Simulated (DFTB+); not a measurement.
## Run report: C$_{3}$H$_{8}$Ge$_{2}$, geometry relaxation

C$_{3}$H$_{8}$Ge$_{2}$, SMILES C=[C]1[GeH2][CH2][GeH2]1, computed with GFN2-xTB, R-SCC, dispersion built in (DFTB+ 25.1).

The geometry comes from this level: GFN2-xTB.

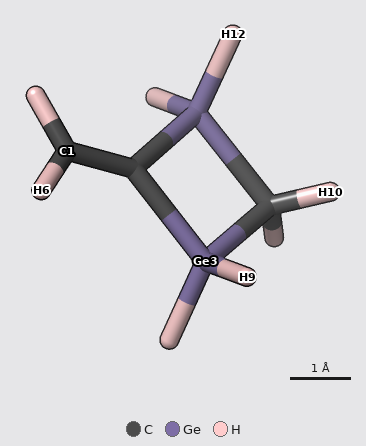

*The structure as given in the input (stick view, seen at a tilt; atoms are numbered from 1 in the order of the input). Sticks mark near contacts.*

Bond lengths as drawn: C–C 1.32 Å, C–Ge 1.98 to 2.00 Å, C–H 1.08 to 1.09 Å and Ge–H 1.51 Å.

**Input (dftb_in.hsd)**
```
Geometry = {
  TypeNames = {
    "C" "Ge" "H"
  }
  TypesAndCoordinates [Angstrom] = {
    1 -1.002350 1.999620 0.486830
    1 -0.423490 0.845500 0.204090
    2 -1.121100 -0.967280 -0.170120
    1 0.778530 -1.553410 -0.378300
    2 1.462920 0.285500 0.003130
    3 -2.077230 2.100640 0.555440
    3 -0.430140 2.900150 0.665290
    3 -1.983800 -1.104680 -1.406070
    3 -1.887890 -1.629130 0.954460
    3 1.095820 -2.306470 0.338990
    3 1.024880 -1.925250 -1.369830
    3 2.328680 0.414830 1.238010
    3 2.235170 0.939980 -1.121930
  }
}

Driver = GeometryOptimisation {
  Optimiser = Rational {}
  MaxSteps = 200
  Convergence = {
    GradElem = 0.001
  }
  AppendGeometries = Yes
}

Hamiltonian = xTB {
  Method = "GFN2-xTB"
  Charge = 0
  SCCTolerance = 1e-08
}

Analysis = {
  PrintForces = Yes
}

Options = {
  WriteResultsTag = Yes
}

ParserOptions = {
  ParserVersion = 14
}
```

Hardware: 1 thread of AMD EPYC (Zen 3), 32 GiB of memory available, shared host.

Launched with:
```bash
dftb+ > run.log
```

**Output**
```
|  DFTB+ development version (commit: a23bfb2)

Reading input file 'dftb_in.hsd'
Parser version: 14

--------------------------------------------------------------------------------

Processed input in HSD format written to 'dftb_pin.hsd'

Starting initialization...
--------------------------------------------------------------------------------
OpenMP threads:              1
Chosen random seed:          230623715
Current stacksize:           unlimited
Mode:                        Geometry optimisation relaxation
Self consistent charges:     Yes
SCC-tolerance:                 0.100000E-07
Max. scc iterations:                    100
Shell resolved Hubbard:      Yes
Spin polarisation:           No
Nr. of up electrons:            14.000000
Nr. of down electrons:          14.000000
Periodic boundaries:         No
Electronic solver:           Relatively robust
Mixer:                       Broyden mixer
Mixing parameter:                  0.200000
Nr. of chrg. vec. in memory:            100
Max. SCC-cycles:                        100
Max. nr. of geometry steps:             200
tblite library version:      0.3.0
-> parametrization:          GFN2-xTB
-> repulsion:                Yes
-> dispersion:               Yes
-> halogen bonding:          No
-> electrostatics:           Yes
   -> isotropic:             Yes
   -> anisotropic:           Yes
   -> third-order:           Yes
Electronic temperature:              0.950045E-03 H      0.258520E-01 eV
Initial charges:             Set automatically (system chrg:   0.000E+00)
Included shells:             C:  s, p
                            Ge:  s, p, d
                             H:  s
Extra options:
                             Mulliken analysis
                             Force calculation
Force type                   original

--------------------------------------------------------------------------------

***  Geometry step: 0

 iSCC Total electronic   Diff electronic      SCC error
    1   -0.14382681E+02    0.00000000E+00    0.12311814E+01
    2   -0.14420724E+02   -0.14382681E+02    0.67549971E+00
    3   -0.14419587E+02   -0.38042926E-01    0.38472790E+00
    4   -0.14411766E+02    0.11375241E-02    0.92185118E-01
    5   -0.14411743E+02    0.78203176E-02    0.21530572E-01
    6   -0.14411956E+02    0.22951662E-04    0.15558197E-01
    7   -0.14412425E+02   -0.21258427E-03    0.41526681E-02
    8   -0.14412511E+02   -0.46899430E-03    0.17916357E-02
    9   -0.14412513E+02   -0.86403896E-04    0.81643521E-03
   10   -0.14412497E+02   -0.16321207E-05    0.14223868E-03
   11   -0.14412496E+02    0.16276543E-04    0.11822997E-03
   12   -0.14412495E+02    0.84309160E-06    0.24564539E-04
   13   -0.14412495E+02    0.58362615E-06    0.20033535E-04
   14   -0.14412495E+02    0.10312689E-06    0.69143144E-06
   15   -0.14412495E+02    0.29962546E-07    0.47235336E-06
   16   -0.14412495E+02    0.28791778E-08    0.94254993E-07
   17   -0.14412495E+02   -0.36331631E-08    0.21340568E-07
   18   -0.14412495E+02   -0.41126569E-09    0.11208381E-07
   19   -0.14412495E+02   -0.16374457E-10    0.41502818E-08

Total Energy:                      -14.2531120949 H         -387.8469 eV
Extrapolated to 0K:                -14.2531120949 H         -387.8469 eV
Total Mermin free energy:          -14.2531120949 H         -387.8469 eV
Force related energy:              -14.2531120949 H         -387.8469 eV

total energy  -1.4253112E+01 H       energy change -1.4253112E+01 H
gradient norm  5.5378222E-04 H/a0    max. gradient  2.9434195E-04 H/a0
step length    0.0000000E+00 a0      max. step      0.0000000E+00 a0

Geometry converged

--------------------------------------------------------------------------------
--------------------------------------------------------------------------------
SCC                                    +       0.02 ( 79.1%)       0.04 ( 88.1%)
--------------------------------------------------------------------------------
Missing                                +       0.01 ( 20.9%)       0.00 ( 11.9%)
Total                                  =       0.03 (100.0%)       0.04 (100.0%)
--------------------------------------------------------------------------------
```

**File detailed.out**
```
Fermi distribution function

Geometry optimization step: 0

********************************************************************************
 iSCC Total electronic   Diff electronic      SCC error
   19   -0.14412495E+02   -0.16374457E-10    0.41502818E-08
********************************************************************************

 Total charge:    -0.00000000

 Atomic gross charges (e)
 Atom           Charge
    1      -0.07072210
    2      -0.09982229
    3       0.13700291
    4      -0.15187859
    5       0.13703577
    6       0.03480935
    7       0.03480761
    8      -0.02097825
    9      -0.02092896
   10       0.03132577
   11       0.03137145
   12      -0.02108856
   13      -0.02093414

Nr. of electrons (up):     28.00000000
Atom populations (up)
 Atom       Population
    1       4.07072210
    2       4.09982229
    3       3.86299709
    4       4.15187859
    5       3.86296423
    6       0.96519065
    7       0.96519239
    8       1.02097825
    9       1.02092896
   10       0.96867423
   11       0.96862855
   12       1.02108856
   13       1.02093414

l-shell populations (up)
 Atom Sh.   l       Population
    1   1   0       1.08891657
    1   2   1       2.98180553
    2   1   0       1.17250328
    2   2   1       2.92731901
    3   1   0       1.63434307
    3   2   1       2.06614302
    3   3   2       0.16251100
    4   1   0       1.09334981
    4   2   1       3.05852879
    5   1   0       1.63434059
    5   2   1       2.06605882
    5   3   2       0.16256482
    6   1   0       0.96519065
    7   1   0       0.96519239
    8   1   0       1.02097825
    9   1   0       1.02092896
   10   1   0       0.96867423
   11   1   0       0.96862855
   12   1   0       1.02108856
   13   1   0       1.02093414

Orbital populations (up)
 Atom Sh.   l   m       Population  Label
    1   1   0   0       1.08891657  s
    1   2   1  -1       0.98720769  p_y
    1   2   1   0       0.98963656  p_z
    1   2   1   1       1.00496128  p_x
    2   1   0   0       1.17250328  s
    2   2   1  -1       0.97123440  p_y
    2   2   1   0       0.94770049  p_z
    2   2   1   1       1.00838412  p_x
    3   1   0   0       1.63434307  s
    3   2   1  -1       0.69583698  p_y
    3   2   1   0       0.70299164  p_z
    3   2   1   1       0.66731440  p_x
    3   3   2  -2       0.00996496  d_xy
    3   3   2  -1       0.07597023  d_yz
    3   3   2   0       0.03917565  d_z2
    3   3   2   1       0.02154688  d_xz
    3   3   2   2       0.01585327  d_x2-y2
    4   1   0   0       1.09334981  s
    4   2   1  -1       1.01714284  p_y
    4   2   1   0       0.99537125  p_z
    4   2   1   1       1.04601470  p_x
    5   1   0   0       1.63434059  s
    5   2   1  -1       0.68949396  p_y
    5   2   1   0       0.70274634  p_z
    5   2   1   1       0.67381852  p_x
    5   3   2  -2       0.00985633  d_xy
    5   3   2  -1       0.07817671  d_yz
    5   3   2   0       0.03700892  d_z2
    5   3   2   1       0.01693095  d_xz
    5   3   2   2       0.02059190  d_x2-y2
    6   1   0   0       0.96519065  s
    7   1   0   0       0.96519239  s
    8   1   0   0       1.02097825  s
    9   1   0   0       1.02092896  s
   10   1   0   0       0.96867423  s
   11   1   0   0       0.96862855  s
   12   1   0   0       1.02108856  s
   13   1   0   0       1.02093414  s

Fermi level:                        -0.3091960453 H           -8.4137 eV
Band energy:                       -13.7407044160 H         -373.9036 eV
TS:                                  0.0000000000 H            0.0000 eV
Band free energy (E-TS):           -13.7407044160 H         -373.9036 eV
Extrapolated E(0K):                -13.7407044160 H         -373.9036 eV
Input / Output electrons (q):     28.0000000000     28.0000000000

Energy H0:                         -14.4209537266 H         -392.4141 eV
Energy SCC:                          0.0084586559 H            0.2302 eV
Total Electronic energy:           -14.4124950707 H         -392.1839 eV
Repulsive energy:                    0.1685529220 H            4.5866 eV
Total energy:                      -14.2531120949 H         -387.8469 eV
Extrapolated to 0:                 -14.2531120949 H         -387.8469 eV
Total Mermin free energy:          -14.2531120949 H         -387.8469 eV
Force related energy:              -14.2531120949 H         -387.8469 eV

Non-constrained calculation

SCC converged

Full geometry written in geo_end.{xyz|gen}

Total Forces
    1      0.000050560713     -0.000134239148      0.000073560543
    2     -0.000123660569      0.000185852268      0.000088471857
    3      0.000294341954      0.000127503791     -0.000004292812
    4      0.000016011332     -0.000054728637      0.000025610593
    5     -0.000217583273     -0.000150932276      0.000016030737
    6      0.000025555485      0.000100137561     -0.000034890239
    7     -0.000071814821      0.000044420728     -0.000031122413
    8     -0.000021807786     -0.000016317716      0.000023699953
    9     -0.000017866360      0.000003779313     -0.000023353832
   10      0.000017860408     -0.000058745314      0.000012351216
   11      0.000059906905     -0.000071878084     -0.000090253992
   12     -0.000020034076      0.000009037095     -0.000042913379
   13      0.000008530087      0.000016110419     -0.000012898231

Maximal derivative component:        0.294342E-03 au

Dipole moment:    0.01477119   -0.03138088   -0.00709414 au
Dipole moment:    0.03754462   -0.07976224   -0.01803150 Debye

Geometry converged
```

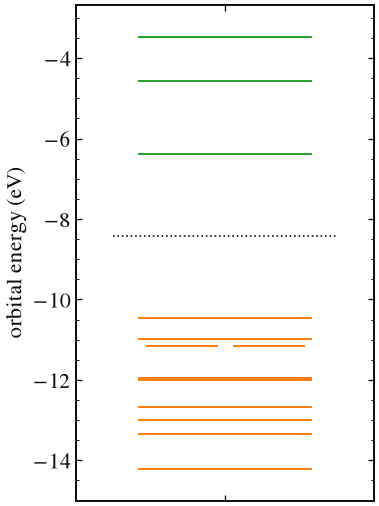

*Orbital energies near the frontier; the dotted line parts filled from empty levels, and levels within 0.02 eV of each other stand side by side.*

Highest filled −10.45 eV, lowest empty −6.38 eV, 4.07 eV apart.

**Key numbers**

```json
{"quantity": "outcome", "value": "converged"}
{"quantity": "Mermin free energy", "value": "−14.253112 hartree"}
{"quantity": "basis functions", "value": "38"}
{"quantity": "largest force", "value": "0.016 eV/Å"}
{"quantity": "HOMO", "value": "−10.45 eV"}
{"quantity": "LUMO", "value": "−6.38 eV"}
{"quantity": "dipole moment", "value": "0.09 D"}
{"quantity": "peak memory", "value": "0.071 GiB"}
```

**Notes**

Settings chosen away from the usual ones: gtol.

Run time: the DFTB+ run behind this (13 atoms in its input) needed 0.08 s (wall time) on one thread of AMD EPYC 7R43 (Zen 3). The machine was shared with other jobs, which can slow a run.
